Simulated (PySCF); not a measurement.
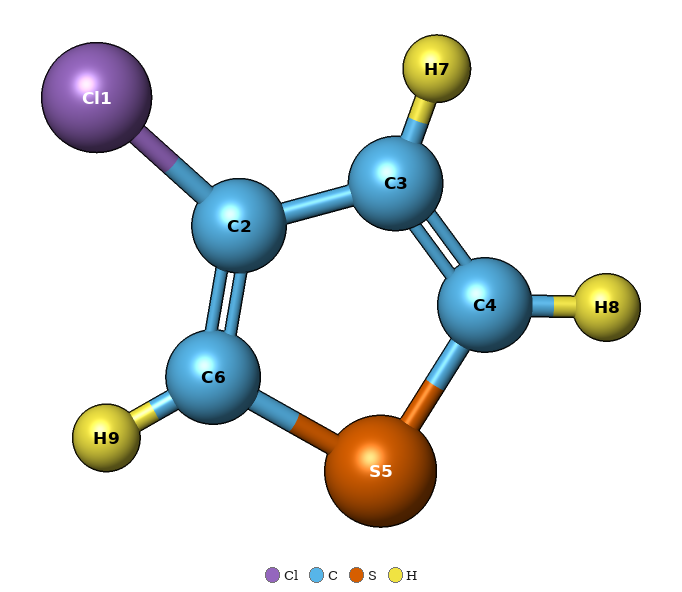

The computed structure is the end point of a GFN2-xTB optimisation. No frequency run is at hand to confirm it as a minimum. Method: delta-SCF UKS SCAN, pcX-2 on the ionised atom, pcseg-1 elsewhere, spin-free X2C (PySCF 2.14.0).

Give the core-electron binding energies (to vacuum; p and d levels without spin–orbit splitting) of Cl1 1s, Cl1 2p, C2 1s, C3 1s, C4 1s, S5 1s, S5 2p, C6 1s.

```
atom  level  binding energy (eV)
 Cl1     1s               2829.0
 Cl1     2p                206.9
  C2     1s                291.9
  C3     1s                290.7
  C4     1s                291.0
  S5     1s               2478.3
  S5     2p                170.7
  C6     1s                290.9
```

Run time: the PySCF run behind this (9 atoms in its input) took 35 s of wall time on one thread (processor not recorded).
